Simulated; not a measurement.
## Run report: TiCl₃O, single-point calculation

- system: TiCl₃O, multiplicity 2
- method: MP2/def2-SVP, UHF

The geometry was optimised with B3LYP/def2-SVP.

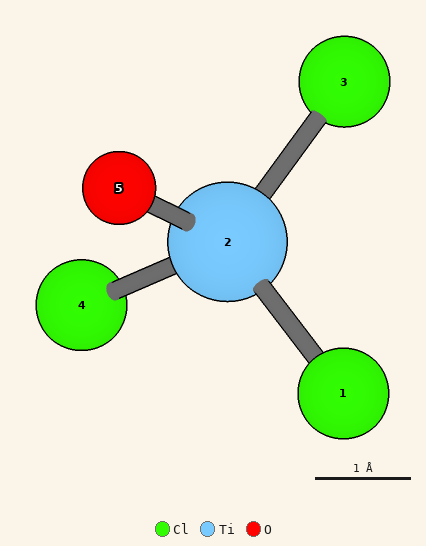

*The structure as given in the input (ball-and-stick view, seen at a tilt; atoms are numbered from 1 in the order of the input). Sticks mark near contacts.*

Bond lengths as drawn: Cl–Ti 2.19 to 2.20 Å and O–Ti 1.75 Å.

## Input file
```yaml
basis:
  gaussian:
    orbitals: def2-SVP
crystal:
  periodic: [false, false, false]
  atoms:
    - symbol: Cl
      position_ang: [-1.651795, -0.809933, 1.445387]
    - symbol: Ti
      position_ang: [-0.084436, -0.451709, -0.045255]
    - symbol: Cl
      position_ang: [1.822317, -1.355430, 0.550181]
    - symbol: Cl
      position_ang: [-0.676817, -0.797091, -2.134391]
    - symbol: O
      position_ang: [0.136710, 1.269523, -0.236123]
magnetization:
  spin_polarized: true
  initial_magnetization: 1
correlation:
  method: mp2
  frozen_orbitals: {Cl: 5, O: 1, Ti: 5}
```

Launch command:
```bash
dft run in.yaml --threads 1 --pin off --max-ram 3480MiB --events-out events.jsonl --progress --plain --runs-dir runs
```

## Output
```
Functional definition: HF
  name "HF"
  exchange = exact_x
  correlation = 0
951 factors; integrals over basis functions are off by at most 1.2e-3 eV
mean field evaluation 1: about -62608.6321 eV, gradient 4.4e1 eV
mean field evaluation 2: about -62608.7316 eV, gradient 4.5e1 eV
mean field evaluation 4: about -62619.3807 eV, gradient 1.4e1 eV
mean field evaluation 8: about -62621.8037 eV, gradient 1.6e0 eV
mean field evaluation 16: about -62621.9649 eV, gradient 1.2e-2 eV
mean field evaluation 32: about -62621.9093 eV, gradient 2.0e-1 eV
mean field evaluation 64: about -62621.6536 eV, gradient 2.2e0 eV
mean field evaluation 96: about -62621.7848 eV, gradient 6.2e-1 eV
mean field evaluation 128: about -62621.9649 eV, gradient 1.6e-5 eV
mean field -62621.96488661 eV, -2301.3147628907 hartree, gradient 4.7e-6 eV, S^2 0.770116; 6 other end points of the search recorded, 0 dependent functions left out
21 core orbitals not correlated: weight in the atoms' cores, before any rotation towards them, 1.000 or more for the frozen orbitals, at most 0.000 for the correlated occupied ones
reference -62621.96488661 eV, -2301.3147628907 hartree; 20, 19 occupied and 58, 59 virtual orbitals, 951 factors
second order -23.40233411 eV of doubles, -0.00000000 eV of singles
Total energy: -62645.36722072 eV, -2302.1747828064 hartree
```

## Summary

- outcome: converged
- total energy: −2302.174783 hartree
- SCF energy: −2301.314763 hartree
- MP2 energy: −2302.174783 hartree
- correlation energy: −0.860020 hartree
- basis functions: 99
- ⟨S²⟩: 0.770
- SCF solution under orbital rotations: stable
- hardware: 1 thread of Arm Neoverse V2, 24 GiB of memory available, shared host
- wall time: 16 s
- peak memory: 0.37 GiB
